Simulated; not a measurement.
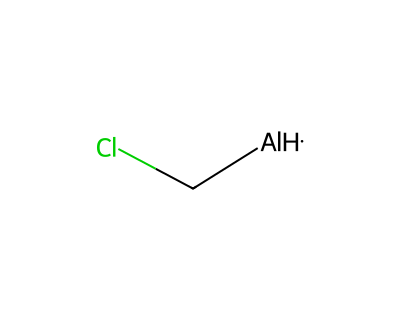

Figure made from data computed with an electronic-structure code.

2D structure. State: neutral, doublet.

### Give its SMILES.

[AlH][CH2]Cl

### Give the formula, hydrogens included.

CH3AlCl.

### An optimisation with PBE0-D4/def2-TZVP gave a structure of which point group?

Cs.

Run time: the PBE0-D4/def2-TZVP relaxation behind this (6 atoms in its input) took 32 s (wall time) on 2 threads of Arm Neoverse V2. The host was shared with other jobs. The program was a development build.
